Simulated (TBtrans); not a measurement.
# What passes: K chain with two Al atoms in line

The transmission of a K chain with two Al atoms in line, at zero bias (PBEsol in SIESTA and TBtrans, DZP basis). The grey steps count the channels that the perfect lead has open at each energy, the most that could pass. The atoms stand where they were built, without relaxation. Both spins are treated alike.

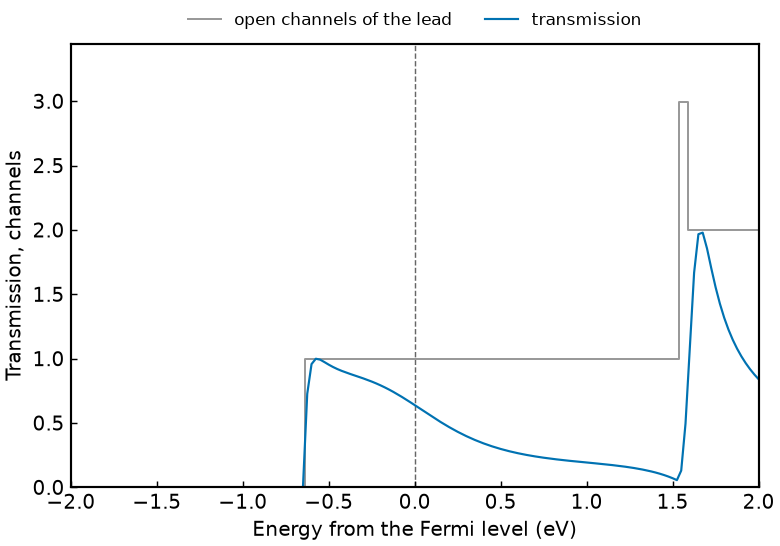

At the Fermi level the lead offers one channel for each spin, of which 0.639 gets through. That makes a conductance of 0.639 G₀ (G₀ = 2e²/h). The leads are straight, evenly spaced chains, which a free chain of such atoms needn't be.

Unless a measurement is named, the values are calculated.

Cost of the run (TBtrans, transmission, PBEsol, K4Al, 10 atoms, k-mesh 1×1×2, basis DZP, transverse mesh 1×1): 0.68 s of wall time on 4 MPI ranks of Arm Neoverse V2, shared host. The earlier runs whose files it reads are not counted.
